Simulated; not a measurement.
# ZnO4: from a guess to a relaxed structure

Aim: relax a trial structure of ZnO4 and see where it ends.

Computed with an electronic-structure code (DFT PBE, scalar-relativistic, plane waves, PAW, unless a step's input says otherwise).

## Step 1: Starting point

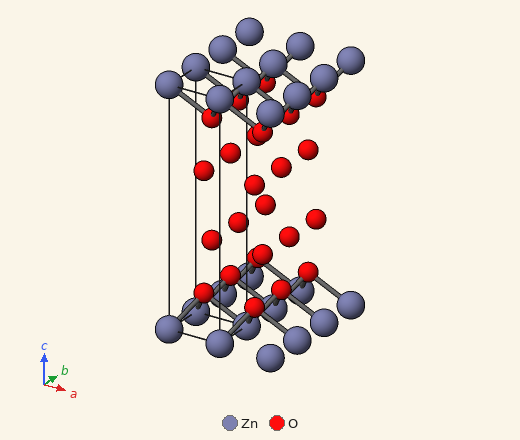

Start, viewed slightly off an axis; zinc blue, oxygen red. 2×3×1 cells are drawn. Atoms on the faces are drawn again on the opposite ones.

As a file:

```cif
data_structure
_symmetry_space_group_name_H-M 'P 1'
_symmetry_Int_Tables_number 1
_cell_length_a 2.9565
_cell_length_b 2.9565
_cell_length_c 9.4609
_cell_angle_alpha 90.000
_cell_angle_beta 90.000
_cell_angle_gamma 120.000
_cell_volume 71.62
loop_
_atom_site_label
_atom_site_type_symbol
_atom_site_fract_x
_atom_site_fract_y
_atom_site_fract_z
_atom_site_occupancy
Zn1 Zn 0.00000 0.00000 0.00000 1
O1 O 0.33333 0.66667 0.12000 1
O2 O 0.33333 0.66667 0.62000 1
O3 O 0.66667 0.33333 0.38000 1
O4 O 0.66667 0.33333 0.88000 1
```

Recipe of the guess: ordered vacancies on the cation sites of cadmium iodide (P-3m1, No. 164). Its size is a rough estimate.

## Step 2: The guess as it stands, on a coarse mesh

The input, input.yaml:

```yaml
crystal:
  lattice:
    - [2.95652174, 0.0, 0.0]
    - [-1.47826087, 2.56042293, 0.0]
    - [0.0, 0.0, 9.46086957]
  atoms:
    - { symbol: Zn, position: [0.0, 0.0, 0.0] }
    - { symbol: O, position: [0.33333333, 0.66666667, 0.12] }
    - { symbol: O, position: [0.33333333, 0.66666667, 0.62] }
    - { symbol: O, position: [0.66666667, 0.33333333, 0.38] }
    - { symbol: O, position: [0.66666667, 0.33333333, 0.88] }
basis:
  ecutwfc: 420
kpoints:
  mp_grid: { grid: [6, 6, 2] }
hamiltonian:
  xc: pbe
scf:
  occupations: { method: gaussian, width: 0.1 }
  lower_state_search: "off"
output:
  forces: true
  stress: true
  eigenvalues: true
```

Launch:

```
> dft run input.yaml --threads 1 --pin off --max-ram 2048MiB --backend cpu --events-out ev --progress --plain --runs-dir out
```

Standard output, cut to the lines that bear on the results:

```text
Warning: RAYON_NUM_THREADS=1 ignored (pool sized by the plan → 1); use --threads N
[...]
Pseudopotentials: kind: paw
Pseudopotential: Zn, paw, valence charge 12, recommended cutoff 420 eV (normal), Zn.paw
Pseudopotential: O, paw, valence charge 6, recommended cutoff 420 eV (normal), O.paw
Functional definition: PBE
[...]
Crystal: 5 atoms, lattice volume = 71.618 Å³
Basis set: ecut = 420 eV, 1375 PW (Γ), exchange–correlation on 40×40×128 points (8 copies of the dense FFT grid, shifted against one another)
Bands: 23, of which v1, the nominal top of the filled ones, is band 18 counted from 1 (17 counted from 0)
Symmetry: 12 space group operations
Space group: P-3m1 (ITA 164), of the structure as read, at distance tolerance 4.2e-5 Å
[...]
SCF converged after 12 iterations
Free energy (F): -5571.492211 eV
[...]
E sigma→0 (E₀):  -5571.457673 eV
Entropy (-TS):   -0.069076 eV (-13.815 meV/atom)
Fermi energy:    0.349527 eV
[...]
--- Forces (eV/Å), atoms counted from 1 ---
  atom   1  Zn     0.00000000     0.00000000     0.00000000
  atom   2  O     -0.00000000     0.00000000    -0.93113108
  atom   3  O     -0.00000000    -0.00000000    -0.70296563
  atom   4  O      0.00000000     0.00000000     0.70296563
  atom   5  O      0.00000000    -0.00000000     0.93113108
[...]
--- Stress (GPa, compression-positive) ---
       -6.742445       0.000000       0.000000
        0.000000      -6.742445       0.000000
        0.000000       0.000000     -15.306588
  P = ⅓ Tr σ = -9.5972 GPa (-95.972 kbar)
--- Band table (eV; the first three rows and the last of 14) ---
[... band rows left out ...]
[...]
```

Wall time 2.2 s (1 thread of Intel Xeon Platinum 8488C (Sapphire Rapids), shared host); peak memory 0.37 GiB.

Read-out: pressure -9.6 GPa, largest force 0.93 eV/Å, gap on this mesh none (metal). A cheap, loose relaxation comes first.

## Step 3: Spin check on a coarse mesh

The input, input.yaml:

```yaml
crystal:
  lattice:
    - [2.95652174, 0.0, 0.0]
    - [-1.47826087, 2.56042293, 0.0]
    - [0.0, 0.0, 9.46086957]
  atoms:
    - { symbol: Zn, position: [0.0, 0.0, 0.0] }
    - { symbol: O, position: [0.33333333, 0.66666667, 0.12], spin: 1.0 }
    - { symbol: O, position: [0.33333333, 0.66666667, 0.62], spin: 1.0 }
    - { symbol: O, position: [0.66666667, 0.33333333, 0.38], spin: 1.0 }
    - { symbol: O, position: [0.66666667, 0.33333333, 0.88], spin: 1.0 }
basis:
  ecutwfc: 420
kpoints:
  mp_grid: { grid: [6, 6, 2] }
hamiltonian:
  xc: pbe
scf:
  occupations: { method: gaussian, width: 0.1 }
  lower_state_search: "off"
output:
  forces: true
  stress: true
  eigenvalues: true
  populations: true
magnetization:
  spin_polarized: true
```

Launch:

```
> dft run input.yaml --threads 1 --pin off --max-ram 2048MiB --backend cpu --events-out ev --progress --plain --runs-dir out
```

Standard output, cut to the lines that bear on the results:

```text
[...]
SCF converged after 15 iterations
Magnetization: 6.0000 μB (21.0000 up, 15.0000 down)
Absolute magnetization: 6.1442 μB (∫|ρ↑−ρ↓|, with the PAW one-centre terms)
Spin contamination: 0.0262 ħ² per cell (⟨S²⟩ above its minimum at these occupations)
[...]
        0.000000      -2.214847       0.000000
        0.000000       0.000000      -9.550155
  P = ⅓ Tr σ = -4.6600 GPa (-46.600 kbar)
--- Band table (eV; the first three rows and the last of 28) ---
[... band rows left out ...]
[...]
--- Löwdin populations: 5 sites ---
  site symbol       q [e]    m [muB]
     0     Zn     10.4039     0.1313
     1      O      6.7318     0.9298
     2      O      5.9742     2.0181
     3      O      5.9742     2.0181
     4      O      6.7318     0.9298
  spilling = 0.005115 (of n_electrons = 36.000000)
```

Wall time 3 s (1 thread of Intel Xeon Platinum 8488C (Sapphire Rapids), shared host); peak memory 0.39 GiB.

Site by site:

```csv
atom,moment in the atom's sphere (μB),Löwdin electrons
Zn1,0.20,10.40
O2,0.83,6.73
O3,1.99,5.97
O4,1.99,5.97
O5,0.83,6.73
```

The Löwdin counts miss 0.18 of the 36 electrons, which the atomic orbitals do not span, so they are no charges.

The same cell is solved with trial moments on O. The largest site moment that stays is 1.99 μB and the cell's total 6.00 μB. The workflow keeps spin only above 0.25 μB on a site, so spin is kept from here on.

(Part 1 of 3 ends here.)
